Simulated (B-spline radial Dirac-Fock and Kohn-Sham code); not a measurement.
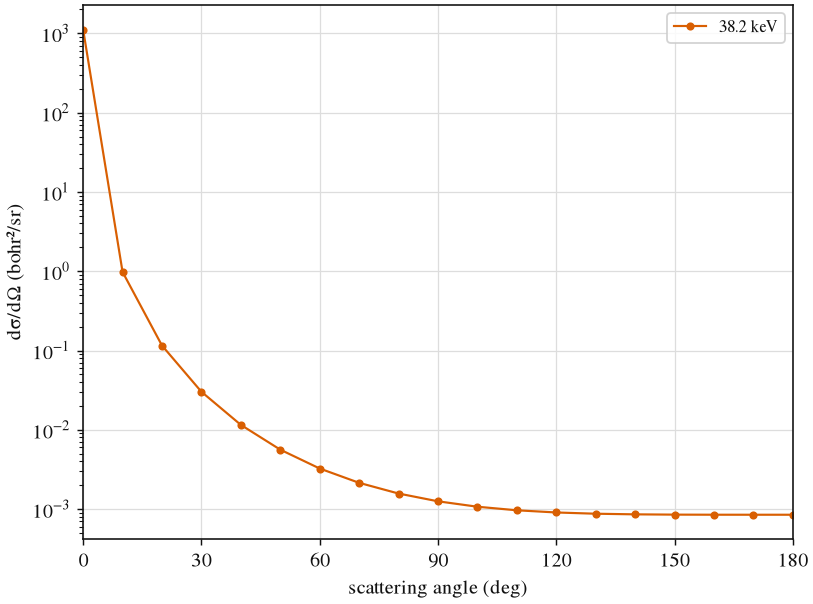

Differential cross section for elastic electron scattering against angle at 38.2 keV, computed at the marked angles. The figure is for neutral Fr. Computed with a B-spline radial code: Dirac partial waves in the static Dirac–Fock field with Furness–McCarthy exchange, no polarisation or absorption.

By what factor does the cross section at 38.2 keV drop from 0° to 180°?

From 1120 to 8.5 × 10⁻⁴ bohr²/sr, a factor of 1.3 × 10⁶.

What does this calculation give for the integrated and first transport cross sections at 38.2 keV, and for the share scattered backwards?

1.83 and 0.0261 bohr²; 0.33 % goes into the backward hemisphere.
